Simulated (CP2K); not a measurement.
# 1,2,4-triazole: bond lengths and angles

1,2,4-triazole (C₂H₃N₃), its geometry optimised with PBE in CP2K. Hydrogen atoms carry no label.

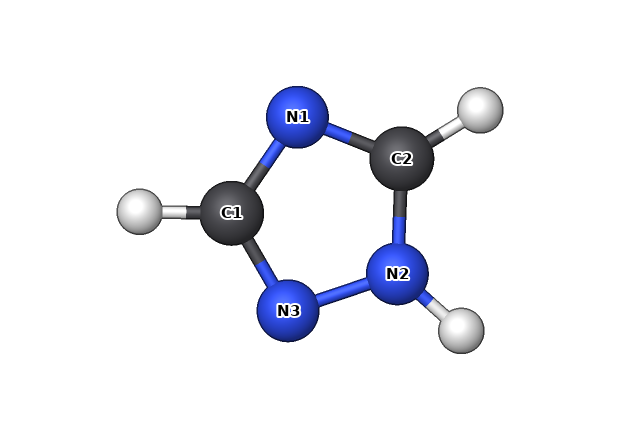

All atoms other than hydrogen lie in one plane, to within 0.01 Å. Among the bonds without hydrogen the shortest is an N–C bond with 1.330 Å, the longest a C–N bond with 1.370 Å.

```
 bond  length (Å)
C1–N1       1.370
C1–N3       1.334
N1–C2       1.330
C2–N2       1.358
N2–N3       1.360
```

```
   angle  degrees
N1–C1–N3    115.5
C1–N1–C2    102.5
N1–C2–N2    109.9
C2–N2–N3    110.5
C1–N3–N2    101.6
```

Measured cost: 2.7 min on 2 threads of Arm Neoverse V2, shared host (CP2K, relaxation, PBE, C2H3N3, 8 atoms, basis TZV2P-MOLOPT).
